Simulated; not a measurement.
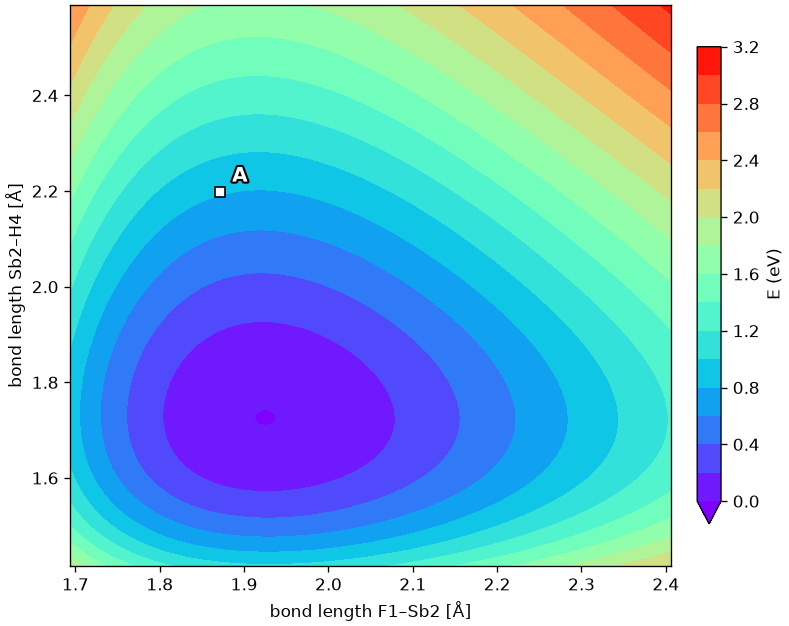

ClFHSb, SMILES [F][SbH][Cl]. 
- The first coordinate is: bond length F1–Sb2; the second: bond length Sb2–H4.
- Nothing is relaxed (all other coordinates rigid).
- The grid has 13 × 13 points.
- All energies are given in eV relative to the lowest grid point.
- The reference is spin-restricted, which grows unreliable where a bond is stretched far.
- Computed with RKS B3LYP-D4/def2-TZVP.

The picture shows filled contours, the point A. Between grid points the surface is interpolated.

Q: Is A at rest? If not, where is it pushed?

A: A, at bond length F1–Sb2 = 1.872 Å, bond length Sb2–H4 = 2.199 Å, is not a stationary point. The computed force is 1.2 eV for each Å towards larger values of bond length F1–Sb2 and 2.4 eV for each Å towards smaller values of bond length Sb2–H4.

Run time: the run behind this (4 atoms in its input) took 9 min of wall time on one thread of Arm Neoverse V2. The host was shared, so the time is rough. The program was a development build.
